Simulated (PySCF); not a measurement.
**Atomic calculation for In⁻**

- system: In⁻, configuration 1s2 2s2 2p6 3s2 3p6 3d10 4s2 4p6 4d10 5s2 5p2, multiplicity 3.
- method: unrestricted PBE, ANO-RCC-VTZP, spin-free X2C-1e, Gaussian nucleus (PySCF)

Input:
```python
from pyscf import gto, scf, dft, mp, cc
import basis_set_exchange as bse
mol = gto.M(atom="In 0 0 0", charge=-1, spin=2, symmetry="D2h",
            basis=gto.basis.parse(bse.get_basis("ANO-RCC-VTZP", elements=["In"], fmt="nwchem")),
            nucmod="G")
mf = dft.UKS(mol, xc="PBE").sfx2c1e()
mf.irrep_nelec = {'Ag': (9, 9), 'B1g': (2, 2), 'B2g': (2, 2), 'B3g': (2, 2), 'B1u': (4, 3), 'B2u': (4, 3), 'B3u': (3, 3)}
mf.kernel()
```

The script is an equivalent of what the driver set up; the driver started from orbitals of its own, so the log can be shorter than this script's would be, and it computed the properties (radii, ⟨L²⟩, response) afterwards. It held the occupations shell by shell, which the script's counts by irreducible representation don't always enforce.

Hardware: 1 CPU thread, shared host.

Log (extracts):
```
damping factor = 0
level_shift factor = 0
DIIS = <class 'pyscf.scf.diis.CDIIS'>
diis_start_cycle = 1
diis_space = 10
diis_damp = 0
SCF conv_tol = 1e-09
SCF conv_tol_grad = None
number electrons alpha = 26  beta = 24
XC functionals = PBE
    J. P. Perdew, K. Burke, and M. Ernzerhof.,  Phys. Rev. Lett. 77, 3865 (1996)
    J. P. Perdew, K. Burke, and M. Ernzerhof.,  Phys. Rev. Lett. 78, 1396 (1997)
    J. P. Perdew, K. Burke, and M. Ernzerhof.,  Phys. Rev. Lett. 77, 3865 (1996)
    J. P. Perdew, K. Burke, and M. Ernzerhof.,  Phys. Rev. Lett. 78, 1396 (1997)
cycle= 1 E= -5880.35226578926  delta_E= -0.0177  |g|= 0.0439  |ddm|= 0.182
cycle= 2 E= -5880.35234223136  delta_E= -7.64e-05  |g|= 0.0317  |ddm|= 0.0246
cycle= 3 E= -5880.35245978473  delta_E= -0.000118  |g|= 0.00932  |ddm|= 0.0104
cycle= 4 E= -5880.35247947467  delta_E= -1.97e-05  |g|= 0.00109  |ddm|= 0.00607
cycle= 5 E= -5880.35248007451  delta_E= -6e-07  |g|= 4.99e-05  |ddm|= 0.0013
cycle= 6 E= -5880.35248007581  delta_E= -1.29e-09  |g|= 3.84e-06  |ddm|= 5.63e-05
cycle= 7 E= -5880.35248007582  delta_E= -1.18e-11  |g|= 3.92e-07  |ddm|= 6.49e-06
converged SCF energy = -5880.35248007582  <S^2> = 2.0020237  2S+1 = 3.0013488
```

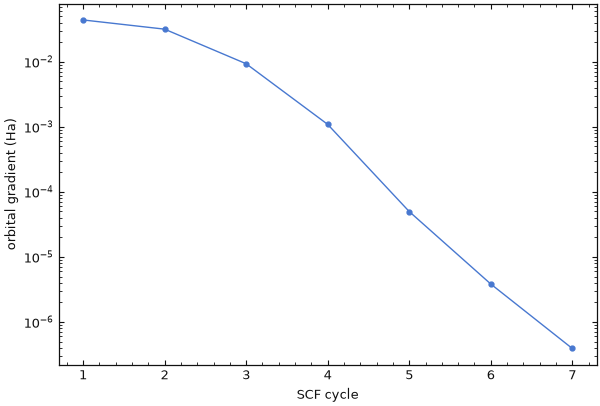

Figure 1. Convergence: orbital gradient against the SCF cycle. The residual falls at every step. It goes from 0.044 to 3.9×10⁻⁷ in 7 steps.

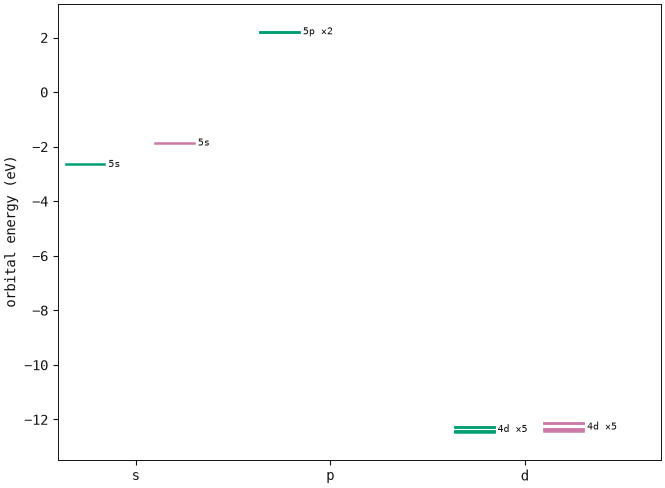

Figure 2. Orbital energies of the mean field, from the top down to −12.5 eV, by angular momentum, α spin at the left of each column and β at the right; ×n counts the orbitals under one label. The highest filled orbital is 5p α at 2.22 eV, the lowest empty one p α at 2.36 eV. A filled level above zero isn't a property of the atom (see the remarks).

Key numbers:

| quantity | value |
| --- | --- |
| outcome | converged; a filled orbital lies above zero |
| total energy | −5880.3525 hartree |
| ⟨S²⟩ | 2.002 |
| ⟨L²⟩ | 2.01 |
| SCF iterations | 7 |
| CPU time | 1.4 s (integrals apart) |

Remarks:

The highest filled orbital (5p, 2.22 eV) lies above zero. That is common for anions, where the functional's self-interaction leaves the outer electrons unbound; only the finite basis holds them, so such levels depend on it.
